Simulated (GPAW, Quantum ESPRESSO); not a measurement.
# Ni (Nickel, Fm-3m): the Ni K absorption edge

Do two independent programs agree on the Ni K edge of Ni (Nickel, Fm-3m)? The same cell and functional are run with XSpectra and with GPAW.

Main program and level: Quantum ESPRESSO 7.5; core-hole supercells, plane-wave PAW PBE (first program; GPAW 26.7.0 follows as the second).

## (1) The structure

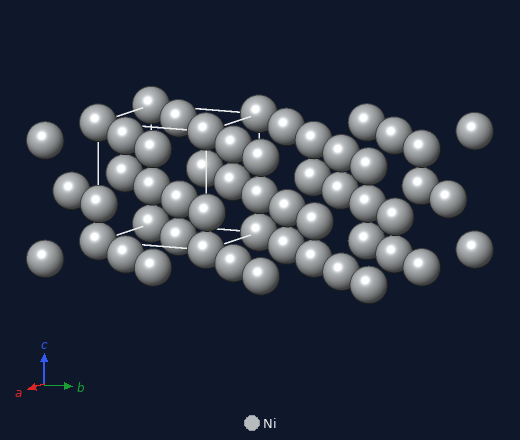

The starting structure, seen from a free direction (nickel light grey). 2×3×1 cells are drawn. This picture shows the conventional cell, with its axes. Some periodic images of atoms are drawn too.

## (2) The field without a hole (Quantum ESPRESSO)

A plain self-consistent run shows whether there is a gap and which moments survive; both decide the set-up of the core-hole run.

Contents of scf.in:

```
&control
   calculation='scf', prefix='x', pseudo_dir='../pp', outdir='tmp', tprnfor=.true.
/
&system
   ibrav=0, nat=1, ntyp=1, nbnd=10
   ecutwfc=46, ecutrho=270
   occupations='smearing', smearing='mv', degauss=0.015
   nspin=2
   starting_magnetization(1)=0.20
/
&electrons
   conv_thr=1.0e-08, electron_maxstep=120
   mixing_beta=0.3, mixing_mode='local-TF'
/
ATOMIC_SPECIES
Ni3 1.0 Ni.pbe-n-kjpaw.UPF
CELL_PARAMETERS angstrom
  0.00000000 1.76193500 1.76193500
  1.76193500 0.00000000 1.76193500
  1.76193500 1.76193500 0.00000000
ATOMIC_POSITIONS crystal
Ni3  0.00000000 0.00000000 0.00000000
K_POINTS automatic
13 13 13 0 0 0
```

Contents of Ni.pbe-n-kjpaw.ld1.in:

```
&input
   title='Ni', zed=28., rel=1, iswitch=3, dft='PBE',
   config='[Ar] 4s2 4p0 3d8'
/
&inputp
   file_pseudopw='Ni.pbe-n-kjpaw.UPF', author='',
   lpaw=.true.,
   pseudotype=3,
   lloc=-1,
   rcloc=2.1,
   which_augfun='PSQ',
   rmatch_augfun_nc=.true.,
   nlcc=.true.,
   new_core_ps=.true.,
   rcore=1.0,
   tm=.true.,
   lgipaw_reconstruction=.true., use_paw_as_gipaw=.true.
/
6
4S 1 0 2.00  0.00  1.30  2.20  0.0
4S 1 0 0.00  6.30  1.30  2.20  0.0
4P 2 1 0.00  0.00  1.30  2.20  0.0
4P 2 1 0.00  6.50  1.30  2.20  0.0
3D 3 2 8.00  0.00  1.30  1.80  0.0
3D 3 2 0.00 -0.40  1.30  1.80  0.0
```

Launch:

```console
OMP_NUM_THREADS=1 mpirun --oversubscribe --bind-to none -np 4 pw.x -nk 4 -in scf.in > scf.out
```

The log of the run:

```text
     [... banner and references ...]
using ibrav=0 with symmetry is DISCOURAGED, use correct ibrav instead

     G-vector sticks info
     --------------------

     Using Slab Decomposition

     bravais-lattice index     =            0
     lattice parameter (alat)  =       4.7087  a.u.
     unit-cell volume          =      73.8238 (a.u.)^3
     number of atoms/cell      =            1
     number of atomic types    =            1
     number of electrons       =        10.00
     number of Kohn-Sham states=           10
     kinetic-energy cutoff     =      46.0000  Ry
     charge density cutoff     =     270.0000  Ry
     scf convergence threshold =      1.0E-08
     mixing beta               =       0.3000
     number of iterations used =            8  local-TF  mixing
     Exchange-correlation= SLA  PW   PBX  PBC
                           (   1   4   3   4   0   0   0)

     celldm(1)=   4.708730  celldm(2)=   0.000000  celldm(3)=   0.000000
     celldm(4)=   0.000000  celldm(5)=   0.000000  celldm(6)=   0.000000

     crystal axes: (cart. coord. in units of alat)
               a(1) = (   0.000000   0.707107   0.707107 )
               a(2) = (   0.707107   0.000000   0.707107 )
               a(3) = (   0.707107   0.707107   0.000000 )

     reciprocal axes: (cart. coord. in units 2 pi/alat)
               b(1) = ( -0.707107  0.707107  0.707107 )
               b(2) = (  0.707107 -0.707107  0.707107 )
               b(3) = (  0.707107  0.707107 -0.707107 )

     PseudoPot. #1 for Ni:     Pseudo is Projector augmented-wave + core cor, Zval = 10.0

     atomic species   valence    mass     pseudopotential
     Ni3              10.00     1.00000     Ni( 1.00)

     Starting magnetic structure
     atomic species   magnetization
     Ni3             0.200

     48 Sym. Ops., with inversion, found

   Cartesian axes

     site n.     atom                  positions (alat units)
         1        Ni3    tau(   1) = (   0.0000000   0.0000000   0.0000000  )

     number of k points=    84  Marzari-Vanderbilt smearing, width (Ry)=  0.0150
                       cart. coord. in units 2pi/alat
        k(    1) = (   0.0000000   0.0000000   0.0000000), wk =   0.0004552
        k(    2) = (   0.0543928   0.0543928  -0.0543928), wk =   0.0036413
        k(    3) = (   0.1087857   0.1087857  -0.1087857), wk =   0.0036413
        k(    4) = (   0.1631785   0.1631785  -0.1631785), wk =   0.0036413
        k(    5) = (   0.2175713   0.2175713  -0.2175713), wk =   0.0036413
[...]
k(   82) = (  -0.0543928  -0.4895355   0.7071068), wk =   0.0109240
        k(   83) = (   0.0000000  -0.4351426   0.6527140), wk =   0.0109240
        k(   84) = (  -0.0543928  -0.3807498   0.7071068), wk =   0.0109240

     Dense  grid:     5577 G-vectors     FFT dimensions: (  25,  25,  25)

     Smooth grid:     3119 G-vectors     FFT dimensions: (  24,  24,  24)

     Generating pointlists ...
     new r_m :   0.4125 (alat units)  1.9424 (a.u.) for type    1

     Initial potential from superposition of free atoms

     starting charge       9.9997, renormalised to      10.0000
     Starting wfcs are    9 randomized atomic wfcs +    1 random wfcs
     Checking if some PAW data can be deallocated...

     per-process dynamical memory:    14.6 Mb

     Self-consistent Calculation

     iteration #  1     ecut=    46.00 Ry     beta= 0.30
     Davidson diagonalization with overlap
     ethr =  1.00E-02,  avg # of iterations =  4.9

     Threshold (ethr) on eigenvalues was too large:
     Diagonalizing with lowered threshold

     Davidson diagonalization with overlap
     ethr =  1.66E-04,  avg # of iterations =  2.8

     total energy              =    -185.69184265 Ry
     estimated scf accuracy    <       0.01665693 Ry

     total magnetization       =     0.92 Bohr mag/cell
     absolute magnetization    =     0.92 Bohr mag/cell

     iteration #  2     ecut=    46.00 Ry     beta= 0.30
     Davidson diagonalization with overlap
     ethr =  1.67E-04,  avg # of iterations =  1.1

     total energy              =    -185.70095963 Ry
     estimated scf accuracy    <       0.00934163 Ry

     total magnetization       =     0.87 Bohr mag/cell
     absolute magnetization    =     0.88 Bohr mag/cell

     iteration #  3     ecut=    46.00 Ry     beta= 0.30
     Davidson diagonalization with overlap
     ethr =  9.34E-05,  avg # of iterations =  1.4

     total energy              =    -185.70314471 Ry
     estimated scf accuracy    <       0.00111733 Ry

     total magnetization       =     0.67 Bohr mag/cell
     absolute magnetization    =     0.76 Bohr mag/cell

     iteration #  4     ecut=    46.00 Ry     beta= 0.30
     Davidson diagonalization with overlap
     ethr =  1.12E-05,  avg # of iterations =  2.5

     total energy              =    -185.70384931 Ry
     estimated scf accuracy    <       0.00035067 Ry

     total magnetization       =     0.64 Bohr mag/cell
     absolute magnetization    =     0.76 Bohr mag/cell

     iteration #  5     ecut=    46.00 Ry     beta= 0.30
[...]
total energy              =    -185.70385906 Ry
     estimated scf accuracy    <       0.00009772 Ry

     total magnetization       =     0.65 Bohr mag/cell
     absolute magnetization    =     0.75 Bohr mag/cell

     iteration #  6     ecut=    46.00 Ry     beta= 0.30
[...]
total energy              =    -185.70390221 Ry
     estimated scf accuracy    <       0.00004736 Ry

     total magnetization       =     0.64 Bohr mag/cell
     absolute magnetization    =     0.74 Bohr mag/cell

     iteration #  7     ecut=    46.00 Ry     beta= 0.30
[...]
total energy              =    -185.70390600 Ry
     estimated scf accuracy    <       0.00000333 Ry

     total magnetization       =     0.64 Bohr mag/cell
     absolute magnetization    =     0.74 Bohr mag/cell

     iteration #  8     ecut=    46.00 Ry     beta= 0.30
     Davidson diagonalization with overlap
     ethr =  3.33E-08,  avg # of iterations =  1.2

     total energy              =    -185.70390636 Ry
     estimated scf accuracy    <       0.00000026 Ry

     total magnetization       =     0.64 Bohr mag/cell
     absolute magnetization    =     0.73 Bohr mag/cell

     iteration #  9     ecut=    46.00 Ry     beta= 0.30
     Davidson diagonalization with overlap
     ethr =  2.59E-09,  avg # of iterations =  2.5

     total energy              =    -185.70390653 Ry
     estimated scf accuracy    <       0.00000032 Ry

     total magnetization       =     0.64 Bohr mag/cell
     absolute magnetization    =     0.73 Bohr mag/cell

     iteration # 10     ecut=    46.00 Ry     beta= 0.30
     Davidson diagonalization with overlap
     ethr =  2.59E-09,  avg # of iterations =  1.2

     Magnetic moment per site  (integrated on atomic sphere of radius R)
     atom   1 (R=0.412)  charge=  8.7089  magn=  0.6819

     End of self-consistent calculation

     Number of k-points >= 100: set verbosity='high' to print the bands.

     the Fermi energy is    13.6070 ev

!    total energy              =    -185.70390656 Ry
     total all-electron energy =     -3041.595612 Ry
     estimated scf accuracy    <          6.5E-09 Ry
     smearing contrib. (-TS)   =      -0.00027432 Ry
     internal energy E=F+TS    =    -185.70363223 Ry

     The total energy is F=E-TS. E is the sum of the following terms:
     one-electron contribution =     -10.36828172 Ry
     hartree contribution      =      20.32361776 Ry
     xc contribution           =     -41.74182263 Ry
     ewald contribution        =     -68.85056840 Ry
     one-center paw contrib.   =     -85.06657724 Ry

     total magnetization       =     0.64 Bohr mag/cell
     absolute magnetization    =     0.73 Bohr mag/cell

     convergence has been achieved in  10 iterations

     Forces acting on atoms (cartesian axes, Ry/au):

     atom    1 type  1   force =     0.00000000    0.00000000    0.00000000

     Total force =     0.000000     Total SCF correction =     0.000000

     XML data file, charge density, pseudopotentials, collected wavefunctions

=------------------------------------------------------------------------------=
   JOB DONE.
=------------------------------------------------------------------------------=
```

Wall time 4.8 s (4 MPI ranks of Arm Neoverse V2, shared host); peak memory 0.06 GiB.

Absorbing atoms carry a label of their own (element plus a letter or digit), as the spectrum program needs them as separate species.

The mesh shows no gap, so the system is treated as a metal and the core electron is put at the Fermi level (neutral cell).

Site moments (μB): 0.68.

## (3) Spectrum without a core hole, Ni atom 1 (Quantum ESPRESSO)

Without a hole the spectrum is the empty density of states of the right symmetry on the absorber, weighted by matrix elements. It needs only the small cell and serves as the baseline.

The absorber has 12 Ni at 2.49 Å (cuboctahedral, site symmetry m-3m).

Contents of xspectra.in:

```
&input_xspectra
   calculation='xanes_dipole', edge='K'
   prefix='x', outdir='tmp', xiabs=1, xe0=13.607
   xonly_plot=.false., x_save_file='xanes.sav'
   xniter=3000, xcheck_conv=20, xerror=0.005
   xcoordcrys=.false., xepsilon(1)=1, xepsilon(2)=0, xepsilon(3)=0
/
&plot
   xnepoint=230, xemin=-10, xemax=45, terminator=.true., cut_occ_states=.true.
   xgamma=0.72
/
&pseudos
   filecore='../Ni.wfc'
/
&cut_occ
   cut_desmooth=0.1, cut_stepl=0.05, cut_stepu=0.05, cut_ierror=1e-5
/
11 11 11 0 0 0
```

Launch:

```console
OMP_NUM_THREADS=1 mpirun --oversubscribe --bind-to none -np 4 xspectra.x -nk 4 -in xspectra.in > xspectra.out
```

The log of the run:

```text
     [... banner and references ...]
Reading input_file

     calculation: xanes_dipole

     xepsilon  [cartesian coordinates]:   1.000000   0.000000   0.000000

     xonly_plot: FALSE
        => complete calculation: Lanczos + spectrum plot

     filecore (core-wavefunction file): ../Ni.wfc

     main plot parameters:
        cut_occ_states: TRUE
        gamma_mode:  constant
        -> using xgamma [eV]:  0.72
        xemin [eV]: -10.00
        xemax [eV]:  45.00
        xnepoint:  230
        xe0 [eV]:  13.607000 (energy zero read in input file)

[...]
Results of STEP 1 successfully written in x_save_file
     x_save_file name:
     ->  xanes.sav
     x_save_file version:  2

     ... End STEP 1 ...

     ... Begin STEP 2 ...

     The spectrum is calculated using the following parameters:
        xe0 [eV]:   13.6070
        the occupied states are elimintate from the spectrum
        xemin [eV]: -10.00
        xemax [eV]:  45.00
        xnepoint:  230
        constant broadening parameter [eV]:    0.720
        Core level energy [eV]:  -8333.
         (from electron binding energy of neutral atoms in X-ray data booklet)

     Cross-section successfully written in xanes.dat

     ... End STEP 2 ...

                                END JOB XSpectra
```

It took 17 s on 4 MPI ranks; peak memory 0.19 GiB; 66 s of CPU time.

The Ni K spectrum, Ni atom 1, no core hole (energy from the energy zero of the input (xe0, at the border of filled and empty states); intensity scaled to a mean of 1 over the first 20 eV; the points at xe0, where the cut of filled states can leave a spike, are interpolated):

| E (eV) | intensity |
| --- | --- |
| -2.0 | 0.07 |
| -0.5 | 0.16 |
| 1.0 | 0.41 |
| 2.5 | 0.59 |
| 4.0 | 0.62 |
| 5.5 | 0.54 |
| 7.0 | 0.72 |
| 8.5 | 0.70 |
| 10.0 | 0.93 |
| 11.5 | 0.99 |
| 13.0 | 1.27 |
| 14.5 | 1.55 |
| 16.0 | 1.68 |
| 17.5 | 1.70 |
| 19.0 | 1.39 |
| 20.5 | 1.28 |
| 22.0 | 1.42 |
| 23.5 | 1.65 |
| 25.0 | 2.14 |
| 26.5 | 1.57 |
| 28.0 | 1.55 |
| 29.5 | 1.94 |
| 31.0 | 1.19 |

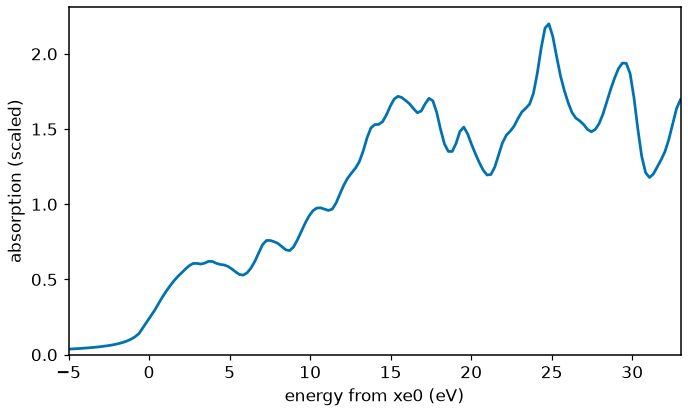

The Ni K edge, Ni atom 1, no core hole: main maxima at 15.5, 24.8 and 29.4 eV.

Main maxima below 30 eV (height): 3.7 eV (0.62), 7.3 eV (0.76), 15.5 eV (1.72), 17.4 eV (1.70), 19.5 eV (1.51), 24.8 eV (2.20) and 29.4 eV (1.94). A K edge sees empty p states, which here mix into the lowest empty bands, so that weight starts at the zero.

## (4) Supercell without a hole, the energy reference (Quantum ESPRESSO)

The photon energy needs a difference of total energies, so the cell and mesh of the coming hole run are first run without a hole.

Contents of scf.in:

```
&control
   calculation='scf', prefix='x', pseudo_dir='../pp', outdir='tmp', tprnfor=.true.
/
&system
   ibrav=0, nat=13, ntyp=1, nbnd=93
   ecutwfc=46, ecutrho=270
   occupations='smearing', smearing='mv', degauss=0.015
   nspin=2
   starting_magnetization(1)=0.20
/
&electrons
   conv_thr=1.3e-07, electron_maxstep=120
   mixing_beta=0.3, mixing_mode='local-TF'
/
ATOMIC_SPECIES
Ni 1.0 Ni.pbe-n-kjpaw.UPF
CELL_PARAMETERS angstrom
  -1.76193500 5.28580500 0.00000000
  0.00000000 -1.76193500 5.28580500
  5.28580500 0.00000000 -1.76193500
ATOMIC_POSITIONS crystal
Ni   0.00000000 0.00000000 0.00000000
Ni   0.38461538 0.15384615 0.46153846
Ni   0.15384615 0.46153846 0.38461538
Ni   0.46153846 0.38461538 0.15384615
Ni   0.76923077 0.30769231 0.92307692
Ni   0.53846154 0.61538462 0.84615385
Ni   0.30769231 0.92307692 0.76923077
Ni   0.84615385 0.53846154 0.61538462
Ni   0.61538462 0.84615385 0.53846154
Ni   0.92307692 0.76923077 0.30769231
Ni   0.07692308 0.23076923 0.69230769
Ni   0.69230769 0.07692308 0.23076923
Ni   0.23076923 0.69230769 0.07692308
K_POINTS automatic
5 5 5 0 0 0
```

Launch:

```console
OMP_NUM_THREADS=1 mpirun --oversubscribe --bind-to none -np 4 pw.x -nk 4 -in scf.in > scf.out
```

The log of the run:

```text
     [... banner and references ...]
[banner, memory and clock lines left out]
NOTICE: Bravais lattice has wrong number ( 3) of symmetries - symmetries are disabled
     Found identity + (  0.3846  0.1538  0.4615) symmetry
     This is a supercell, fractional translations are disabled
     using ibrav=0 with symmetry is DISCOURAGED, use correct ibrav instead

     G-vector sticks info

[...]
atom    3 type  1   force =    -0.00000757   -0.00000569    0.00000237
[...]
atom   12 type  1   force =     0.00001152   -0.00000009   -0.00000891
     atom   13 type  1   force =     0.00001247   -0.00001008    0.00000007

     Total force =     0.000053     Total SCF correction =     0.000108
     SCF correction compared to forces is large: reduce conv_thr to get better values

     XML data file, charge density, pseudopotentials, collected wavefunctions
[key lines of the parts left out:]
!    total energy              =   -2414.14664769 Ry
total magnetization       =     8.25 Bohr mag/cell
the Fermi energy is    13.6054 ev
convergence has been achieved in  13 iterations
```

Wall time 8.4 min (4 MPI ranks); peak memory 0.45 GiB.

Reference energy: -537979.158 eV with the cores included.

## (5) The atom with a core hole (Quantum ESPRESSO)

The final state has one core electron fewer, so a PAW data set is made for an atom with that hole.

Contents of Ni.pbe-n-kjpaw-1sch.ld1.in:

```
&input
   title='Ni', zed=28., rel=1, iswitch=3, dft='PBE',
   config='1s1 2s2 2p6 3s2 3p6 4s2 4p0 3d9'
/
&inputp
   file_pseudopw='Ni.pbe-n-kjpaw-1sch.UPF', author='',
   lpaw=.true.,
   pseudotype=3,
   lloc=-1,
   rcloc=2.1,
   which_augfun='PSQ',
   rmatch_augfun_nc=.true.,
   nlcc=.true.,
   new_core_ps=.true.,
   rcore=1.0,
   tm=.true.,
   zval=11,
   lgipaw_reconstruction=.true., use_paw_as_gipaw=.true.
/
6
4S  1  0  2.00  0.00  1.30  2.20  0.0
4S  1  0  0.00  6.30  1.30  2.20  0.0
4P  2  1  0.00  0.00  1.30  2.20  0.0
4P  2  1  0.00  6.50  1.30  2.20  0.0
3D  3  2  9.00  0.00  1.30  1.80  0.0
3D  3  2  0.00  -0.40  1.30  1.80  0.0
```

Launch:

```console
ld1.x < Ni.pbe-n-kjpaw-1sch.ld1.in > Ni.pbe-n-kjpaw-1sch.ld1.out
```

The log of the run:

```text
     [... banner and references ...]
PAW data will be used for GIPAW calculation
     --------------------------- All-electron run ----------------------------

     Ni
     scalar relativistic calculation

     atomic number is 28.00
     dft =PBE   lsd =0 sic =0 latt =0  beta=0.20 tr2=1.0E-14
     Exchange-correlation= PBE
                           (   1   4   3   4   0   0   0)
     mesh =1195 r(mesh) =  98.77016 a.u. xmin = -7.00 dx = 0.01250
     1 Ry =  13.60569312 eV, c = 137.03599908

     n l     nl                  e(Ry)          e(Ha)          e(eV)
     1 0     1S 1( 1.00)      -626.8489      -313.4245     -8528.7138
     2 0     2S 1( 2.00)       -76.7111       -38.3556     -1043.7084
     2 1     2P 1( 6.00)       -67.6496       -33.8248      -920.4191
[...]
final scf error:  4.6E-15 reached in  37 iterations

     Etot =   -2426.611978 Ry,   -1213.305989 Ha,  -33015.737905 eV

     Ekin =    2454.579091 Ry,    1227.289546 Ha,   33396.249861 eV
     Encl =   -5985.662757 Ry,   -2992.831378 Ha,  -81439.090607 eV
     Eh   =    1215.480340 Ry,     607.740170 Ha,   16537.452501 eV
     Exc  =    -111.008652 Ry,     -55.504326 Ha,   -1510.349659 eV

     normalization and overlap integrals

     s(1S/1S) =  1.000000  <r> =   0.0535  <r2> =    0.0038  r(max) =   0.0353
     s(1S/2S) = -0.003871
     s(1S/3S) = -0.001434
     s(1S/4S) = -0.000340
     s(2S/2S) =  1.000000  <r> =   0.2386  <r2> =    0.0671  r(max) =   0.2004
[...]
s(2P/2P) =  1.000000  <r> =   0.2071  <r2> =    0.0526  r(max) =   0.1581
     s(2P/3P) = -0.000682
     s(2P/4P) = -0.000097
     s(3S/3S) =  1.000000  <r> =   0.7188  <r2> =    0.5971  r(max) =   0.6174
[...]
Ekin =    2454.579091 Ry,    1227.289546 Ha,   33396.249861 eV
     Encl =   -5985.662757 Ry,   -2992.831378 Ha,  -81439.090607 eV
     Eh   =    1215.480340 Ry,     607.740170 Ha,   16537.452501 eV
     Exc  =    -111.008652 Ry,     -55.504326 Ha,   -1510.349659 eV

     normalization and overlap integrals

[...]
s(2S/4S) = -0.000196
     s(2P/2P) =  1.000000  <r> =   0.2071  <r2> =    0.0526  r(max) =   0.1581
     s(2P/3P) = -0.000682
     s(2P/4P) = -0.000097
     s(3S/3S) =  1.000000  <r> =   0.7188  <r2> =    0.5971  r(max) =   0.6174
     s(3S/4S) = -0.000114
     s(3P/3P) =  1.000000  <r> =   0.7462  <r2> =    0.6579  r(max) =   0.6174
     s(3P/4P) = -0.000060
     s(4S/4S) =  1.000000  <r> =   2.7694  <r2> =    9.0019  r(max) =   2.2096
     s(4P/4P) =  1.000000  <r> =   4.3335  <r2> =   23.0210  r(max) =   3.1355
     s(3D/3D) =  1.000000  <r> =   0.9523  <r2> =    1.2318  r(max) =   0.5947

     ------------------------ End of All-electron run ------------------------

     ---------------------- Testing the pseudopotential ----------------------

     Ni
     scalar relativistic calculation

     atomic number is 28.00   valence charge is 11.00
     dft = SLA  PW   PBX  PBC   lsd =0 sic =0 latt =0  beta=0.20 tr2=1.0E-14
     mesh =1195 r(mesh) =  98.77016 xmin = -7.00 dx = 0.01250

     n l     nl             e AE (Ry)        e PS (Ry)    De AE-PS (Ry)
[...]
2 1     4P   1( 0.00)       -0.08983       -0.08983        0.00000
     3 2     3D   1( 9.00)       -0.72265       -0.72265        0.00000

     eps = 1.2E-15  iter =  4

     Etot =   -2426.611978 Ry,   -1213.305989 Ha,  -33015.737905 eV
     Etotps =  -189.260565 Ry,     -94.630282 Ha,   -2575.021163 eV

     Ekin =     186.443834 Ry,      93.221917 Ha,    2536.697585 eV
     Encl =    -361.683878 Ry,    -180.841939 Ha,   -4920.959849 eV
     Ehrt =      96.988127 Ry,      48.494063 Ha,    1319.590689 eV
     Ecxc =    -111.008647 Ry,     -55.504324 Ha,   -1510.349588 eV
     (Ecc =     -21.351145 Ry,     -10.675573 Ha,    -290.497131 eV)

     ---------------------- End of pseudopotential test ----------------------
```

It took 0.75 s on 1 MPI rank; peak memory 0.12 GiB.

Removing the core electron and adding it to the valence shell costs the free atom 8360.2 eV.

[end of part 1 of 4]

[Banner, clock and machine lines of the logs are left out without a mark of their own.]

[Logs are printed without paths, hosts, clocks, repeated set-up lines and the standing remarks that a program may print on its own settings, such as how far it seeks lower states.]

[Hosts, paths, dates, database ids (printed as entryN), source tags and the programs' standing remarks are cut or masked in the printed files.]

[Lists of maxima count a maximum above −3 eV only where it reaches 4 % of the highest in the window and stands out from its surroundings by 2 % of it (1.5 % where it reaches 55 %); shoulders and weaker maxima are passed over, and of the rest the first, up to two pre-edge ones and the few strongest are named.]
